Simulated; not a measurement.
**CH₅ClFNOZr: density, localisation and related maps**

Input

```
crystal:
  periodic: [false, false, false]
  atoms:
    - {symbol: C, position_ang: [1.384697, -1.012499, -0.278214]}
    - {symbol: N, position_ang: [0.776236, 0.289233, -0.468913]}
    - {symbol: Zr, position_ang: [-0.987970, 1.012594, 0.156544]}
    - {symbol: O, position_ang: [-2.077674, -0.505529, 0.548678]}
    - {symbol: F, position_ang: [-1.654542, 2.170798, -1.210407]}
    - {symbol: Cl, position_ang: [-0.633946, 2.310074, 2.117164]}
    - {symbol: H, position_ang: [1.627297, -1.493889, -1.232114]}
    - {symbol: H, position_ang: [0.693102, -1.670267, 0.252786]}
    - {symbol: H, position_ang: [2.303361, -0.952106, 0.316008]}
    - {symbol: H, position_ang: [1.386337, 0.908188, -0.992455]}
    - {symbol: H, position_ang: [-2.816907, -1.056609, 0.790915]}
basis:
  gaussian: {orbitals: def2-TZVPP}
hamiltonian: {xc: pbe0, dispersion: d4}
output: {orbitals: {seedname: orbitals}}
```

Launched as:

```sh
dft run in.yaml --threads 2 --pin off --events-out ev --progress --plain --max-ram 32768MiB --backend cuda --devices 0, --max-vram 18GiB
```

Geometry: PBE0-D4/def2-TZVP; core potentials replace the inner electrons of Zr.

All numbers below come from RKS PBE0-D4/def2-TZVPP.

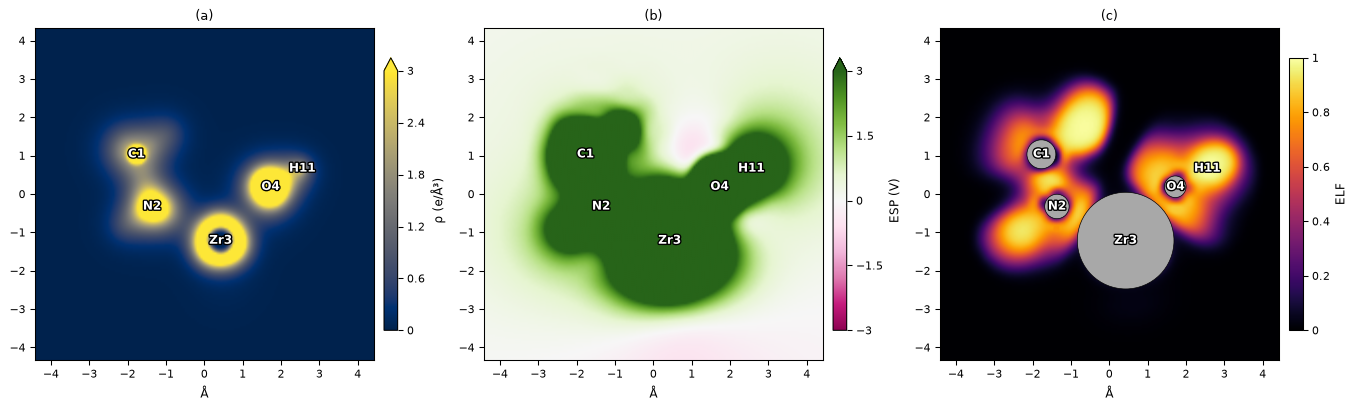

Figure 1. (a) electron density; (b) electrostatic potential; (c) electron localisation function on the plane of atoms Zr3, O4 and H11. Grey discs cover the atomic cores in the ELF map.

What do the fields say about this system?

Answer.
- Atoms in the plane: C, N, Zr, O and H.
- C–N (1.45 Å): ρ is about 1.9 e/Å³ halfway; the ELF peaks at about 0.90 between the atoms; a covalent bond.
- Zr–O (1.91 Å): the density is about 0.94 e/Å³ at the midpoint; the ELF peaks at about 0.80 in the valence shell of O, 0.5 Å from its nucleus, and drops to about 0.20 between the two atoms.
- Zr–N (2.01 Å): ρ is about 0.9 e/Å³ halfway; the ELF peaks at about 0.90 in the valence shell of N, 0.6 Å from its nucleus, and is about 0.30 at the midpoint.
- O–H (0.95 Å): ρ is about 3.9 e/Å³ halfway; the ELF climbs to about 1 towards the hydrogen, as it does in any bond to H: a covalent bond by its length.
- In this plane, outside the dense part of the molecule, the potential is most negative (−0.5 V) near O4.

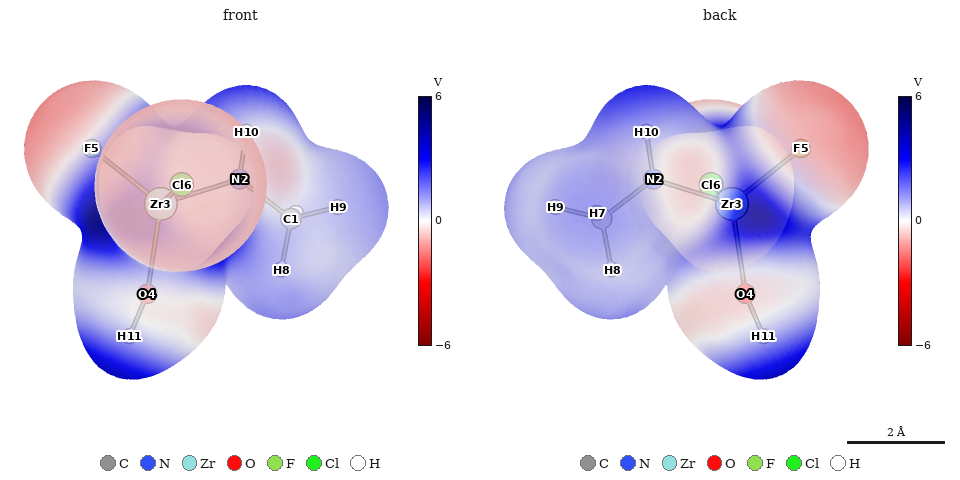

Figure 2. The molecular electrostatic potential painted on the density surface at 0.004 e/bohr³, seen from the front and from behind; the colour scale runs from red (negative) to blue (positive).

Which sites attract a positive test charge, and which a negative one?

Answer. A positive charge is drawn to the negative regions and a negative charge to the positive ones. The most negative region (about −1.3 V) lies over F5, the most positive (about +5.1 V) over Zr3.

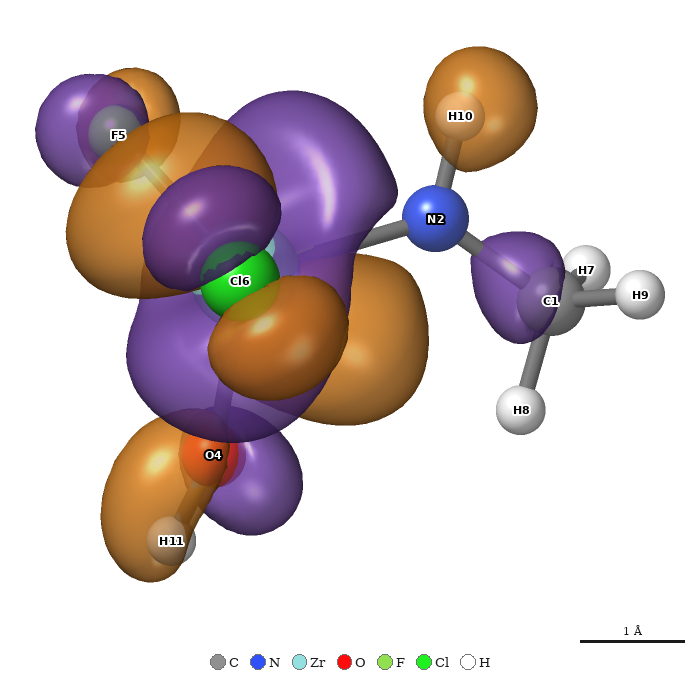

Figure 3. The LUMO at ±0.08 Å⁻³ᐟ² (orange and purple are the two phases), seen at a tilt.

Where does this orbital lie, and at what energy?

Answer. By Hirshfeld shares it lies mainly on Zr3 (about 70 %), Cl6 (about 10 %), O4 (about 5 %) and F5 (about 5 %). Its energy is −0.77 eV.

The PBE0-D4/def2-TZVPP single point behind this (11 atoms in its input) took 3 s (wall time) on one NVIDIA H100 GPU, with 2 threads of AMD EPYC 7R13. The host and GPU were shared, so the time is rough. The program was a development build.
